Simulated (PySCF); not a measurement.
C₅H₁₄N₂Si₂ (SMILES CC(C)([SiH2]N)[SiH2]CC#N)

```json
{"atom": "C", "x (Å)": "-0.6677", "y (Å)": "-0.9950", "z (Å)": "-1.2767"}
{"atom": "C", "x (Å)": "-0.4361", "y (Å)": "-0.4383", "z (Å)": "0.1315"}
{"atom": "C", "x (Å)": "-1.1774", "y (Å)": "-1.3324", "z (Å)": "1.1283"}
{"atom": "Si", "x (Å)": "-1.1157", "y (Å)": "1.3493", "z (Å)": "0.2358"}
{"atom": "N", "x (Å)": "-2.7751", "y (Å)": "1.2953", "z (Å)": "-0.2222"}
{"atom": "Si", "x (Å)": "1.4191", "y (Å)": "-0.5134", "z (Å)": "0.5714"}
{"atom": "C", "x (Å)": "2.4134", "y (Å)": "0.6456", "z (Å)": "-0.5871"}
{"atom": "C", "x (Å)": "3.7887", "y (Å)": "0.6210", "z (Å)": "-0.2178"}
{"atom": "N", "x (Å)": "4.8875", "y (Å)": "0.5823", "z (Å)": "0.1016"}
{"atom": "H", "x (Å)": "-1.7289", "y (Å)": "-0.9819", "z (Å)": "-1.5202"}
{"atom": "H", "x (Å)": "-0.1494", "y (Å)": "-0.4033", "z (Å)": "-2.0283"}
{"atom": "H", "x (Å)": "-0.3190", "y (Å)": "-2.0258", "z (Å)": "-1.3512"}
{"atom": "H", "x (Å)": "-2.2401", "y (Å)": "-1.3815", "z (Å)": "0.8928"}
{"atom": "H", "x (Å)": "-1.0703", "y (Å)": "-0.9617", "z (Å)": "2.1455"}
{"atom": "H", "x (Å)": "-0.7877", "y (Å)": "-2.3500", "z (Å)": "1.1014"}
{"atom": "H", "x (Å)": "-0.5066", "y (Å)": "2.2237", "z (Å)": "-0.7695"}
{"atom": "H", "x (Å)": "-0.8415", "y (Å)": "1.8680", "z (Å)": "1.5865"}
{"atom": "H", "x (Å)": "-3.3846", "y (Å)": "0.6240", "z (Å)": "0.2165"}
{"atom": "H", "x (Å)": "-3.2645", "y (Å)": "2.1675", "z (Å)": "-0.3382"}
{"atom": "H", "x (Å)": "1.6491", "y (Å)": "-0.0825", "z (Å)": "1.9548"}
{"atom": "H", "x (Å)": "1.9302", "y (Å)": "-1.8793", "z (Å)": "0.3891"}
{"atom": "H", "x (Å)": "2.0462", "y (Å)": "1.6684", "z (Å)": "-0.5079"}
{"atom": "H", "x (Å)": "2.3256", "y (Å)": "0.3271", "z (Å)": "-1.6258"}
```

Geometry: GFN2-xTB.

The calculation used PySCF 2.14.0, PBE0/pcSseg-1, SCF density, gas phase, non-relativistic.

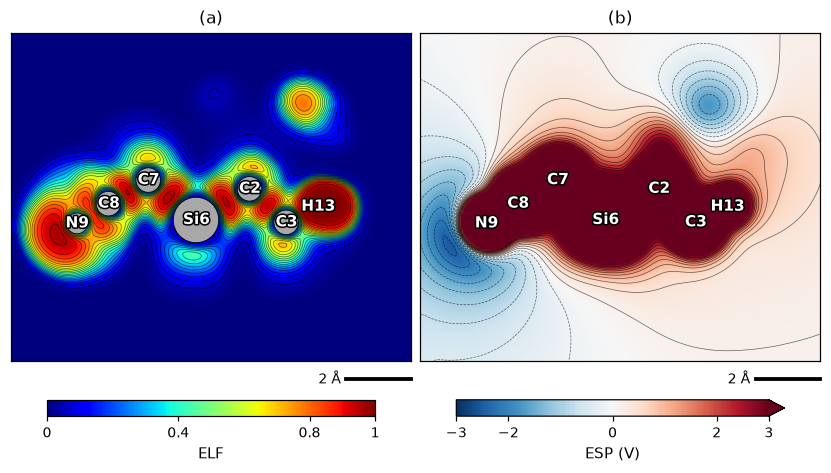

Figure 1. (a) ELF; (b) molecular electrostatic potential on the plane of atoms C2, Si6 and C7. Grey discs cover the atomic cores in the ELF map.

**What do the fields say about this system?**

The plane passes through C, Si, N and H nuclei.
C–N (1.14 Å): the ELF peaks at about 0.90 between the atoms; a multiple bond.
C–C (1.42 Å): the ELF peaks at about 0.95 between the atoms: a covalent bond.
C–Si (1.91 Å): the ELF peaks at about 0.95 between the atoms, as expected for a covalent bond.
C–C (1.53 Å): the ELF peaks at about 0.95 between the atoms; localised, covalent bonding.
C–H (1.09 Å): the ELF climbs to about 1 towards the hydrogen, as it does in any bond to H; a covalent bond by its length.
The ELF also peaks beside N9, away from the bonds: lone-pair regions.
In this plane, outside the dense part of the molecule, the potential is most negative (−2.5 V) near N9.

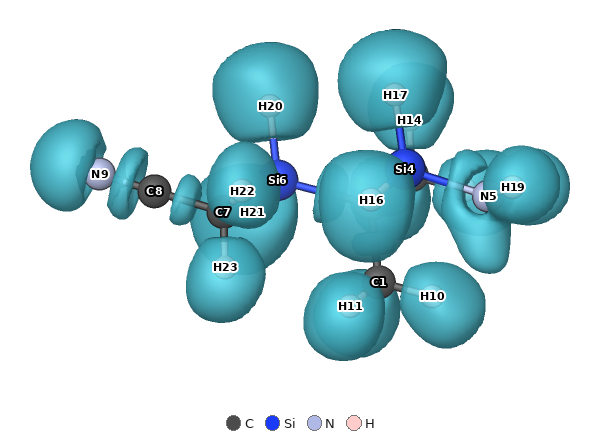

Figure 2. Isosurface of the electron localisation function at 0.8 (cyan), seen from one side. Only the valence region is drawn (cores and ρ < 0.01 e/Å³ removed).

**What do the ELF domains correspond to?**

The ELF exceeds this value in three regions between bonded C–C atoms (shared pairs), one region between bonded C–N atoms (shared pairs), three regions between bonded C–Si atoms (shared pairs), twelve regions around hydrogen nuclei, one lobe on N, pointing away from the bonds (lone pairs) and one joined region spread over several atoms (H, N), in which their bonds and any lone pairs are merged.

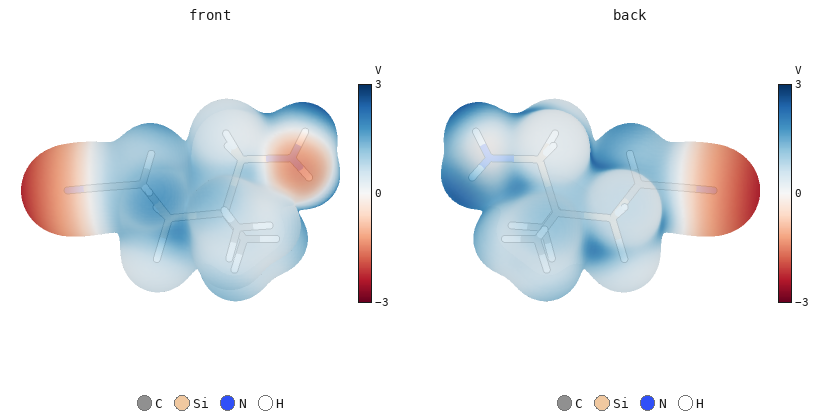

Figure 3. The electrostatic potential painted on the density surface at 0.004 e/bohr³, seen from the front and from behind; red is negative and blue positive.

**Where is the surface potential most negative and most positive?**

The most negative region (about −2.3 V, or −53 kcal/mol for a unit charge) lies over N9, the most positive (about +2.4 V, or +55 kcal/mol for a unit charge) over Si4, H18 and H19. N9 is a likely acceptor of a hydrogen bond.

**How polar is the molecule by this calculation?**

Its dipole moment is 5.91 D.

Cost: the PBE0/pcSseg-1 NMR shielding run behind this (23 atoms in its input) took 2 min on one thread of Arm Neoverse N1, with a peak memory of 1.1 GiB. The host was shared with other jobs, which can slow a run.
